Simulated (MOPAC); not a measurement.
**Frequency calculation of C6H6 (part 1 of 4)**

- system: C6H6
- method: AM1, closed shell (MOPAC 23.2.5)

The geometry was optimised with AM1.

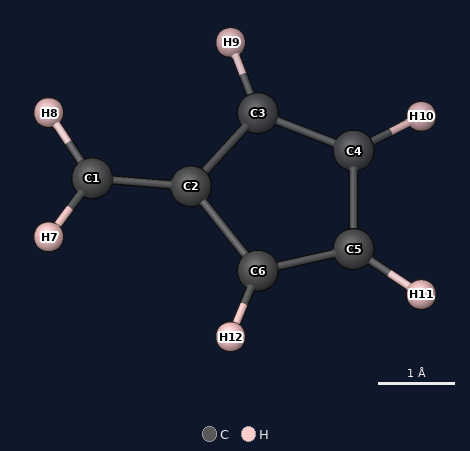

Figure 1. The input geometry (ball-and-stick view, seen at a tilt; atoms are numbered from 1 in the order of the input). Bond lengths as drawn: C–C 1.33 to 1.48 Å and C–H 1.09 to 1.10 Å.

The input (c6h6.mop):
```
AM1 FORCE THERMO THREADS=1 AUX(PRECISION=6)
C6H6

C -0.825624 1 -1.609887 1 0.911647 1
C -0.278784 1 -0.553782 1 0.311837 1
C 0.655052 1 0.435084 1 0.903409 1
C 0.972258 1 1.356473 1 -0.050024 1
C 0.264968 1 1.012852 1 -1.299132 1
C -0.474153 1 -0.113635 1 -1.091025 1
H -1.511075 1 -2.289857 1 0.387993 1
H -0.620696 1 -1.857328 1 1.961975 1
H 0.995740 1 0.381885 1 1.935155 1
H 1.630695 1 2.218245 1 0.043010 1
H 0.352986 1 1.597727 1 -2.212920 1
H -1.114746 1 -0.643702 1 -1.792470 1
```

Run on 1 thread of Arm Neoverse N1, 16 GiB of memory available, shared host.

Command:
```bash
mopac c6h6.mop
```

What the program printed:
```
MOPAC v23.2.5
AM1 CALCULATION RESULTS

 *  AM1        - The AM1 Hamiltonian to be used
 *  FORCE      - FORCE CALCULATION SPECIFIED
 *  THREADS=1  - MULTI-THREADING NOT USED
 *  AUX        - OUTPUT AUXILIARY INFORMATION
 *  THERMO     - THERMODYNAMIC QUANTITIES TO BE CALCULATED
AM1 FORCE THERMO THREADS=1 AUX(PRECISION=6)
 C6H6

   ATOM   CHEMICAL          X               Y               Z
  NUMBER   SYMBOL      (ANGSTROMS)     (ANGSTROMS)     (ANGSTROMS)

     1       C         -0.82562400  *  -1.60988700  *   0.91164700  *
     2       C         -0.27878400  *  -0.55378200  *   0.31183700  *
     3       C          0.65505200  *   0.43508400  *   0.90340900  *
     4       C          0.97225800  *   1.35647300  *  -0.05002400  *
     5       C          0.26496800  *   1.01285200  *  -1.29913200  *
     6       C         -0.47415300  *  -0.11363500  *  -1.09102500  *
     7       H         -1.51107500  *  -2.28985700  *   0.38799300  *
     8       H         -0.62069600  *  -1.85732800  *   1.96197500  *
     9       H          0.99574000  *   0.38188500  *   1.93515500  *
    10       H          1.63069500  *   2.21824500  *   0.04301000  *
    11       H          0.35298600  *   1.59772700  *  -2.21292000  *
    12       H         -1.11474600  *  -0.64370200  *  -1.79247000  *

          CARTESIAN COORDINATES

    NO.       ATOM           X           Y           Z

     1         C         -0.8256     -1.6099      0.9116
     2         C         -0.2788     -0.5538      0.3118
     3         C          0.6551      0.4351      0.9034
     4         C          0.9723      1.3565     -0.0500
     5         C          0.2650      1.0129     -1.2991
     6         C         -0.4742     -0.1136     -1.0910
     7         H         -1.5111     -2.2899      0.3880
     8         H         -0.6207     -1.8573      1.9620
     9         H          0.9957      0.3819      1.9352
    10         H          1.6307      2.2182      0.0430
    11         H          0.3530      1.5977     -2.2129
    12         H         -1.1147     -0.6437     -1.7925

           Empirical Formula: C6 H6  =    12 atoms

      MOLECULAR POINT GROUP   :   C2v

      RHF CALCULATION, NO. OF DOUBLY OCCUPIED LEVELS = 15

          HEAT OF FORMATION =      62.584333 KCALS/MOLE

          CARTESIAN COORDINATE DERIVATIVES

   NUMBER  ATOM         X            Y            Z

     1       C     -0.007326    -0.011086     0.002021
     2       C      0.014303     0.013299     0.002730
     3       C      0.004345    -0.002429     0.007403
     4       C     -0.006386    -0.004276    -0.015945
     5       C      0.002774     0.001973    -0.007351
     6       C     -0.009786    -0.003810     0.005078
     7       H      0.002740     0.001057    -0.006246
     8       H     -0.019454    -0.001774    -0.014214
     9       H      0.002063     0.005368     0.013860
    10       H      0.008696     0.000903     0.004539
    11       H     -0.001622    -0.009834    -0.008779
    12       H      0.009653     0.010609     0.016904

 DIPOLE           X         Y         Z       TOTAL
 POINT-CHG.    -0.641     0.000    -0.000     0.641
 HYBRID        -0.052    -0.000    -0.000     0.052
 SUM           -0.693    -0.000    -0.001     0.693

          GRADIENT NORM =   0.05278

          MOLECULAR WEIGHT =   78.11

          ROTATIONAL CONSTANTS IN CM(-1)

          A =    0.27393431   B =    0.12514229   C =    0.08590023

           PRINCIPAL MOMENTS OF INERTIA IN UNITS OF 10**(-40)*GRAM-CM**2

          A =      102.1878   B =      223.6874   C =      325.8751

          ORIENTATION OF MOLECULE IN FORCE CALCULATION

    NO.       ATOM         X         Y         Z

     1          C      -2.1223    0.0003    0.0010
     2          C      -0.7904    0.0003    0.0010
     3          C       0.1107    1.1784    0.0010
     4          C       1.4008    0.7377   -0.0010
     5          C       1.4005   -0.7383   -0.0018
     6          C       0.1101   -1.1783   -0.0002
     7          H      -2.7071   -0.9295    0.0006
     8          H      -2.7074    0.9298    0.0012
     9          H      -0.2562    2.2025    0.0025
    10          H       2.3125    1.3324   -0.0016
    11          H       2.3118   -1.3335   -0.0034
    12          H      -0.2573   -2.2022    0.0002

    FIRST DERIVATIVES WILL BE USED IN THE CALCULATION OF SECOND DERIVATIVES

          ESTIMATED TIME TO COMPLETE CALCULATION =        0.56 SECONDS

    FOR POINT-GROUP C2v  THERE ARE   4 UNIQUE SYMMETRY FUNCTIONS.

 STEP:   1 TIME =     0.01 SECS, INTEGRAL =      0.01 TIME LEFT: 172799.98
 STEP:   2 TIME =     0.00 SECS, INTEGRAL =      0.01 TIME LEFT: 172799.98
 STEP:   3 TIME =     0.00 SECS, INTEGRAL =      0.01 TIME LEFT: 172799.98
 STEP:   4 TIME =     0.00 SECS, INTEGRAL =      0.01 TIME LEFT: 172799.98
 STEP:   5 TIME =     0.00 SECS, INTEGRAL =      0.01 TIME LEFT: 172799.98
 STEP:   6 TIME =     0.00 SECS, INTEGRAL =      0.01 TIME LEFT: 172799.98
 STEP:   7 TIME =     0.00 SECS, INTEGRAL =      0.01 TIME LEFT: 172799.98
 STEP:   8 TIME =     0.00 SECS, INTEGRAL =      0.01 TIME LEFT: 172799.98
 STEP:   9 TIME =     0.01 SECS, INTEGRAL =      0.02 TIME LEFT: 172799.98
 STEP:  10 TIME =     0.01 SECS, INTEGRAL =      0.02 TIME LEFT: 172799.97
 STEP:  11 TIME =     0.01 SECS, INTEGRAL =      0.03 TIME LEFT: 172799.96
 STEP:  12 TIME =     0.01 SECS, INTEGRAL =      0.04 TIME LEFT: 172799.95
 STEP:  13                       INTEGRAL =      0.04 TIME LEFT: 172799.95
 STEP:  14                       INTEGRAL =      0.04 TIME LEFT: 172799.95
 STEP:  15                       INTEGRAL =      0.04 TIME LEFT: 172799.95
 STEP:  16                       INTEGRAL =      0.04 TIME LEFT: 172799.95
 STEP:  17                       INTEGRAL =      0.04 TIME LEFT: 172799.95
 STEP:  18                       INTEGRAL =      0.04 TIME LEFT: 172799.95
 STEP:  19 TIME =     0.01 SECS, INTEGRAL =      0.05 TIME LEFT: 172799.95
 STEP:  20 TIME =     0.01 SECS, INTEGRAL =      0.05 TIME LEFT: 172799.94
 STEP:  21 TIME =     0.01 SECS, INTEGRAL =      0.06 TIME LEFT: 172799.93
 STEP:  22                       INTEGRAL =      0.06 TIME LEFT: 172799.93
 STEP:  23                       INTEGRAL =      0.06 TIME LEFT: 172799.93
 STEP:  24                       INTEGRAL =      0.06 TIME LEFT: 172799.93
 STEP:  25 TIME =     0.01 SECS, INTEGRAL =      0.07 TIME LEFT: 172799.92
 STEP:  26 TIME =     0.00 SECS, INTEGRAL =      0.07 TIME LEFT: 172799.92
 STEP:  27 TIME =     0.01 SECS, INTEGRAL =      0.08 TIME LEFT: 172799.91
 STEP:  28 TIME =     0.01 SECS, INTEGRAL =      0.09 TIME LEFT: 172799.91
 STEP:  29 TIME =     0.01 SECS, INTEGRAL =      0.09 TIME LEFT: 172799.90
 STEP:  30 TIME =     0.01 SECS, INTEGRAL =      0.10 TIME LEFT: 172799.89
 STEP:  31                       INTEGRAL =      0.10 TIME LEFT: 172799.89
 STEP:  32                       INTEGRAL =      0.10 TIME LEFT: 172799.89
 STEP:  33                       INTEGRAL =      0.10 TIME LEFT: 172799.89
 STEP:  34                       INTEGRAL =      0.10 TIME LEFT: 172799.89
 STEP:  35                       INTEGRAL =      0.10 TIME LEFT: 172799.89
 STEP:  36                       INTEGRAL =      0.10 TIME LEFT: 172799.89

(To convert to Hartree/Bohr^2, multiply by (10^(-21) x N x a0^2)/(4.184 x 627.51) =  0.0642)

           FORCE MATRIX IN MILLIDYNES/ANGSTROM

                  C  1       C  2       C  3       C  4       C  5       C  6
 ------------------------------------------------------------------------------
     C    1  17.684693
     C    2  10.211174  20.011234
     C    3   0.977884   4.606767  18.197012
     C    4   0.108921   1.726046   8.835588  18.129567
     C    5   0.108820   1.725921   1.798280   4.799525  18.129567
     C    6   0.978637   4.606257   1.460436   1.798333   8.835588  18.197012
     H    7   5.016855   0.693588   0.160610   0.028746   0.022313   0.075376
     H    8   5.017115   0.692959   0.075694   0.022930   0.029323   0.161046
     H    9   0.011049   0.532487   5.259690   0.594595   0.126519   0.048930
     H   10   0.012143   0.137684   0.596534   5.252303   0.534192   0.060188
     H   11   0.012257   0.138633   0.060401   0.534356   5.252090   0.596411
     H   12   0.011075   0.532108   0.048969   0.127186   0.594397   5.259665

                  H  7       H  8       H  9       H 10       H 11       H 12
 ------------------------------------------------------------------------------
     H    7   5.701555
     H    8   0.514100   5.701555
     H    9   0.005208   0.005851   5.953126
     H   10   0.014440   0.005614   0.018909   5.943769
     H   11   0.005701   0.014614   0.010079   0.004461   5.943769
     H   12   0.005898   0.005255   0.011744   0.009946   0.018909   5.953126

          HEAT OF FORMATION =      62.584333 KCALS/MOLE

          ZERO POINT ENERGY      63.314 KCAL/MOL

           NORMAL COORDINATE ANALYSIS (Total motion = 1 Angstrom)

   Root No.       1         2         3         4         5         6         7         8

                 1 B1      1 B2      1 A2      2 B1      2 A2      1 A1      3 B1      3 A2

                 196.6     354.6     466.8     597.5     625.4     737.7     848.2     860.3

           1    0.0000    0.0000   -0.0000   -0.0000    0.0000    0.1079   -0.0000    0.0000
           2   -0.0000    0.0726   -0.0000    0.0000    0.0000   -0.0000    0.0000    0.0000
           3    0.0675    0.0000   -0.0000   -0.0139    0.0000   -0.0001   -0.0014    0.0000
           4   -0.0000   -0.0000   -0.0000    0.0001   -0.0000    0.0799    0.0000    0.0000
           5    0.0000   -0.0606    0.0000   -0.0001   -0.0000   -0.0000   -0.0000    0.0000
           6   -0.0588   -0.0000   -0.0000    0.1157    0.0000   -0.0001    0.0491    0.0000
           7   -0.0000   -0.0336    0.0000   -0.0000    0.0000   -0.0323   -0.0000    0.0000
           8    0.0000   -0.0327   -0.0000    0.0000   -0.0000    0.0629    0.0000   -0.0000
           9   -0.0574   -0.0000    0.0344   -0.0359    0.0189    0.0001   -0.0239    0.0437
          10    0.0000   -0.0217   -0.0000    0.0000   -0.0000   -0.0618   -0.0000    0.0000
          11   -0.0000    0.0136    0.0000   -0.0000    0.0000    0.0116    0.0000   -0.0000
          12    0.0430    0.0000   -0.0574    0.0170   -0.0196    0.0000   -0.0299    0.0194
          13    0.0000    0.0217    0.0000    0.0000    0.0000   -0.0618   -0.0000   -0.0000
          14   -0.0000    0.0136   -0.0000   -0.0000   -0.0000   -0.0116    0.0000    0.0000
          15    0.0430    0.0000    0.0574    0.0170    0.0196    0.0000   -0.0299   -0.0194
          16   -0.0000    0.0336   -0.0000   -0.0000   -0.0000   -0.0323   -0.0000   -0.0000
          17    0.0000   -0.0327    0.0000    0.0000    0.0000   -0.0629    0.0000    0.0000
          18   -0.0574   -0.0000   -0.0344   -0.0359   -0.0189   -0.0000   -0.0239   -0.0437
          19    0.0001   -0.1331   -0.0001   -0.0001    0.0002    0.1235   -0.0000    0.0000
          20   -0.0001    0.1598    0.0001    0.0000   -0.0002   -0.0080    0.0000   -0.0000
          21    0.1239    0.0002   -0.1451   -0.0717    0.2835   -0.0001   -0.0320    0.0630
          22    0.0001    0.1332    0.0001   -0.0001   -0.0002    0.1235   -0.0000   -0.0000
          23   -0.0001    0.1598   -0.0001    0.0000    0.0002    0.0080    0.0000    0.0000
          24    0.1239   -0.0000    0.1451   -0.0717   -0.2835   -0.0001   -0.0320   -0.0630
          25   -0.0001   -0.0773    0.0000   -0.0002    0.0001   -0.0915    0.0001   -0.0002
          26    0.0001   -0.0481   -0.0000    0.0001   -0.0001    0.0404   -0.0001    0.0001
          27   -0.1079   -0.0000    0.0673   -0.2552    0.1156    0.0001    0.0942   -0.2611
          28    0.0001   -0.0424   -0.0001   -0.0000   -0.0000   -0.0298    0.0002   -0.0001
          29   -0.0001    0.0449    0.0001    0.0000    0.0000   -0.0385   -0.0002    0.0001
          30    0.1047    0.0000   -0.1959   -0.0554   -0.0624   -0.0000    0.2948   -0.1129
          31    0.0001    0.0424    0.0001   -0.0000    0.0000   -0.0298    0.0002    0.0001
          32   -0.0001    0.0449   -0.0001    0.0000   -0.0000    0.0386   -0.0002   -0.0001
          33    0.1046    0.0000    0.1959   -0.0554    0.0624    0.0000    0.2948    0.1129
          34   -0.0001    0.0773   -0.0000   -0.0002   -0.0001   -0.0915    0.0001    0.0002
          35    0.0001   -0.0482    0.0000    0.0001    0.0001   -0.0404   -0.0001   -0.0001
          36   -0.1080   -0.0000   -0.0673   -0.2552   -0.1156    0.0000    0.0942    0.2611

   Root No.       9        10        11        12        13        14        15        16

                 2 B2      4 B1      4 A2      3 B2      2 A1      5 B1      4 B2      3 A1

                 869.0     953.8     970.9     980.6    1035.2    1063.4    1125.7    1129.0

           1   -0.0000    0.0000    0.0000   -0.0000    0.0284   -0.0001   -0.0000    0.0091
           2   -0.0267   -0.0000   -0.0000   -0.0695   -0.0000    0.0001   -0.0062   -0.0000
           3   -0.0000    0.0030   -0.0000   -0.0000   -0.0000   -0.0980   -0.0000   -0.0000
           4   -0.0000    0.0000    0.0000   -0.0000    0.0141    0.0000    0.0000    0.0022
           5   -0.0500   -0.0000   -0.0000   -0.0042   -0.0000   -0.0000    0.0083   -0.0000
           6   -0.0000    0.0314   -0.0000   -0.0000   -0.0000    0.0343    0.0000   -0.0000
           7    0.0587   -0.0000   -0.0000    0.0016   -0.0175   -0.0000    0.0083   -0.0045
           8   -0.0328    0.0000    0.0000    0.0370   -0.0493    0.0000   -0.0252    0.0040
           9   -0.0001   -0.0543   -0.0358    0.0000   -0.0000   -0.0051   -0.0000    0.0000
          10    0.0891    0.0000    0.0001   -0.0073    0.0121    0.0000    0.0027   -0.0089
          11    0.0732   -0.0000   -0.0000   -0.0102    0.0147   -0.0000    0.0034   -0.0071
          12   -0.0000    0.0307    0.0704    0.0000   -0.0000    0.0017   -0.0000    0.0000
          13   -0.0891    0.0000   -0.0001    0.0073    0.0121    0.0000   -0.0027   -0.0089
          14    0.0732   -0.0000    0.0000   -0.0102   -0.0147   -0.0000    0.0034    0.0071
          15    0.0001    0.0307   -0.0704   -0.0000   -0.0000    0.0017    0.0000    0.0000
          16   -0.0587   -0.0000    0.0000   -0.0016   -0.0175   -0.0000   -0.0084   -0.0045
          17   -0.0328    0.0000   -0.0000    0.0370    0.0493    0.0000   -0.0251   -0.0040
          18    0.0001   -0.0543    0.0358    0.0000    0.0000   -0.0051    0.0000    0.0000
          19   -0.0744   -0.0000   -0.0000   -0.2627    0.0466    0.0003   -0.0216    0.0167
          20    0.0228    0.0000    0.0000    0.1134   -0.0103   -0.0002    0.0091   -0.0044
          21    0.0001   -0.0355   -0.0163    0.0002   -0.0000    0.4016    0.0000   -0.0000
          22    0.0744   -0.0000    0.0000    0.2627    0.0466    0.0003    0.0216    0.0167
          23    0.0228    0.0000   -0.0000    0.1133    0.0103   -0.0002    0.0091    0.0044
          24   -0.0001   -0.0355    0.0163   -0.0001   -0.0000    0.4016   -0.0000   -0.0000
          25   -0.0385    0.0002    0.0001    0.0533   -0.1515    0.0000    0.2093    0.2118
          26   -0.0677   -0.0001   -0.0001    0.0544   -0.0969   -0.0000    0.0480    0.0818
          27   -0.0001    0.2365    0.1050    0.0000    0.0001    0.0223   -0.0001   -0.0001
          28    0.1217   -0.0001   -0.0002    0.0182   -0.0843   -0.0000   -0.1183   -0.1360
          29    0.0205    0.0001    0.0001   -0.0480    0.1589    0.0000    0.1899    0.1887
          30   -0.0001   -0.1257   -0.2725   -0.0000    0.0001   -0.0032    0.0002    0.0002
          31   -0.1217   -0.0001    0.0002   -0.0183   -0.0843   -0.0000    0.1183   -0.1360
          32    0.0205    0.0001   -0.0001   -0.0480   -0.1588    0.0000    0.1899   -0.1887
          33    0.0001   -0.1257    0.2725   -0.0000   -0.0000   -0.0032    0.0000    0.0000
          34    0.0385    0.0002   -0.0001   -0.0533   -0.1515    0.0000   -0.2093    0.2118
          35   -0.0677   -0.0001    0.0001    0.0544    0.0970   -0.0000    0.0480   -0.0818
          36   -0.0000    0.2365   -0.1050    0.0000    0.0002    0.0222    0.0002   -0.0002

   Root No.      17        18        19        20        21        22        23        24

                 4 A1      5 B2      5 A1      6 B2      6 A1      7 A1      7 B2      8 A1

                1201.5    1254.0    1396.3    1402.4    1423.3    1690.1    1741.3    1925.1

           1    0.0365    0.0000    0.0188   -0.0000   -0.0376    0.0035   -0.0000   -0.2055
           2   -0.0000    0.0136   -0.0000   -0.0269    0.0000   -0.0000   -0.0070    0.0000
           3   -0.0000    0.0000   -0.0000   -0.0000    0.0000   -0.0000   -0.0000    0.0001
           4    0.0054   -0.0000    0.0184    0.0000   -0.0215   -0.0232    0.0000    0.2886
           5   -0.0000   -0.0370   -0.0000    0.1578    0.0000   -0.0000    0.0075   -0.0000
           6   -0.0000   -0.0000   -0.0000    0.0001    0.0000    0.0000    0.0000   -0.0002
           7   -0.0222   -0.0236    0.0156   -0.0441    0.0208    0.1408    0.1286   -0.0102
           8   -0.0622   -0.0054    0.0097   -0.0809    0.0257   -0.0444   -0.0323   -0.0293
           9   -0.0000    0.0000   -0.0000   -0.0000   -0.0000   -0.0001   -0.0001   -0.0000
          10   -0.0192   -0.0091   -0.0055    0.0006    0.0038   -0.1229   -0.1357   -0.0276
          11   -0.0505    0.0247   -0.0718    0.0248   -0.0470    0.0423    0.0488    0.0003
          12   -0.0000    0.0000   -0.0000    0.0000   -0.0000    0.0001    0.0001    0.0001
          13   -0.0192    0.0091   -0.0055   -0.0006    0.0038   -0.1229    0.1357   -0.0276
          14    0.0505    0.0247    0.0719    0.0248    0.0470   -0.0423    0.0488   -0.0003
          15    0.0000    0.0000    0.0000    0.0000    0.0000    0.0001   -0.0001    0.0001
          16   -0.0222    0.0236    0.0156    0.0441    0.0208    0.1408   -0.1286   -0.0102
          17    0.0622   -0.0054   -0.0097   -0.0809   -0.0258    0.0443   -0.0322    0.0293
          18    0.0001   -0.0000   -0.0000   -0.0001   -0.0000   -0.0001    0.0001    0.0000
          19    0.0934    0.0419   -0.1835   -0.0930    0.1944    0.0025   -0.0111   -0.0496
          20   -0.0335   -0.0173    0.1218    0.0474   -0.1414    0.0012   -0.0003   -0.1089
          21   -0.0001   -0.0000    0.0002    0.0001   -0.0002   -0.0001    0.0000   -0.0001
          22    0.0934   -0.0419   -0.1836    0.0930    0.1944    0.0025    0.0111   -0.0496
          23    0.0335   -0.0173   -0.1218    0.0474    0.1414   -0.0013   -0.0003    0.1089
          24   -0.0000    0.0000    0.0001   -0.0000   -0.0001   -0.0001   -0.0000    0.0000
          25    0.1146    0.1890   -0.0845   -0.0059   -0.0858   -0.0002    0.0039    0.0337
          26   -0.0167    0.0712   -0.0307   -0.0602   -0.0144   -0.1054   -0.0864   -0.0212
          27   -0.0001   -0.0001    0.0000   -0.0000    0.0001   -0.0001   -0.0001   -0.0000
          28    0.0359    0.1009   -0.0731    0.0776   -0.0491   -0.0981   -0.0336   -0.0289
          29   -0.1394   -0.1453    0.0344   -0.0991    0.0393   -0.0234   -0.1134   -0.0197
          30   -0.0001   -0.0002    0.0001   -0.0001    0.0001    0.0001   -0.0001    0.0001
          31    0.0359   -0.1009   -0.0731   -0.0776   -0.0491   -0.0981    0.0336   -0.0289
          32    0.1394   -0.1453   -0.0344   -0.0991   -0.0393    0.0234   -0.1134    0.0197
          33    0.0000   -0.0000    0.0000    0.0000    0.0000    0.0001   -0.0001    0.0001
          34    0.1146   -0.1889   -0.0845    0.0059   -0.0858   -0.0002   -0.0039    0.0337
          35    0.0166    0.0713    0.0308   -0.0602    0.0145    0.1054   -0.0864    0.0212
          36   -0.0001    0.0002    0.0001   -0.0000    0.0001    0.0000   -0.0000   -0.0000

   Root No.      25        26        27        28        29        30

                 8 B2      9 A1      9 B2     10 A1     10 B2     11 A1

                3172.2    3207.8    3258.8    3259.8    3265.8    3275.6
```

The MOPAC run behind this (12 atoms in its input) took 0.22 s on one thread of Arm Neoverse N1. The machine was shared, so the time is rough.
